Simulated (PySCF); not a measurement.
**N2 (nitrogen): HF/STO-3G**

Aim: the energy change on altering one bond length of N2 (nitrogen) at HF/STO-3G, from 2 runs. 

The calculation is run with PySCF 2.14.0.

3 further runs of the same task are left out: 3 set aside as unsound or not needed. Runs told in other sessions of the task aren't counted.

## (1) Starting point

N2: 2 atoms, total charge 0, spin state singlet. As SMILES, `N#N`. The shape is that of a PBE0-D4/def2-TZVP optimisation.

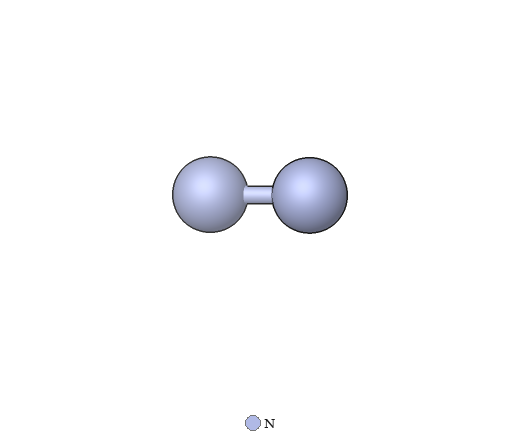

The structure, seen from a chosen angle (nitrogen light blue).

## (2) A single-point energy at HF/STO-3G

File calc.py:

```python
from pyscf import gto, scf

mol = gto.Mole()
mol.atom = [
    ('N', (0.465500, -0.150300, 0.239800)),
    ('N', (-0.465500, 0.150300, -0.239800)),
]
mol.max_memory = 1860
mol.verbose = 3
mol.basis = 'sto-3g'
mol.build()

mf = scf.RHF(mol)
mf.conv_tol = 1e-10
mf.kernel()
if not mf.converged:
    mf = mf.newton().run(mf.mo_coeff, mf.mo_occ)

e_tot = mf.e_tot
print('Final energy', e_tot)
```

Run with:

```sh
OMP_NUM_THREADS=1 python calc.py
```

What it wrote:

```text
converged SCF energy = -107.493380274885
Final energy -107.49338027488541
```

It took 0.71 s on 1 thread of Arm Neoverse V1, shared host; peak memory 0.099 GiB.

## (3) The distorted shape

File run.py:

```python
from pyscf import gto, scf

mol = gto.M(
    atom='''
N    1.210296  -0.390779   0.623478
N   -0.465500   0.150300  -0.239800
''',
    basis='sto-3g',
    charge=0,
    max_memory=1860,
    verbose=3,
)

hf = scf.RHF(mol)
hf.conv_tol = 1e-10
hf.kernel()
if not hf.converged:
    hf = hf.newton().run(hf.mo_coeff, hf.mo_occ)

e_final = hf.e_tot
print('Final energy', e_final)
```

Run with:

```sh
OMP_NUM_THREADS=1 python run.py
```

What it wrote:

```text
converged SCF energy = -106.897774550787
Final energy -106.8977745507874
```

Run time: 0.67 s. Hardware: 1 thread of Arm Neoverse V1, shared host; peak memory 0.099 GiB.

## (4) Results

At HF/STO-3G:

| quantity | value |
| --- | --- |
| first shape: total energy | -107.49338 Eh |
| first shape: dipole moment | 0.00 D |
| first shape: HOMO energy | -14.74 eV |
| first shape: LUMO energy | 7.75 eV |
| first shape: HOMO–LUMO gap | 22.49 eV |
| distorted shape: total energy | -106.89777 Eh |
| distorted shape: dipole moment | 0.00 D |
| distorted shape: HOMO energy | -6.66 eV |
| distorted shape: LUMO energy | 2.16 eV |
| distorted shape: HOMO–LUMO gap | 8.82 eV |
| energy change with the N1–N2 bond stretched from 1.090 to 1.961 Å | 16.207 eV |

What this shows: With the N1–N2 bond stretched from 1.090 to 1.961 Å the energy rises by 16.21 eV (374 kcal/mol). The first shape isn't relaxed at this level, so the change isn't measured from a minimum. A restricted reference can't describe the breaking bond well at this length. The minimal basis adds a large error of its own.
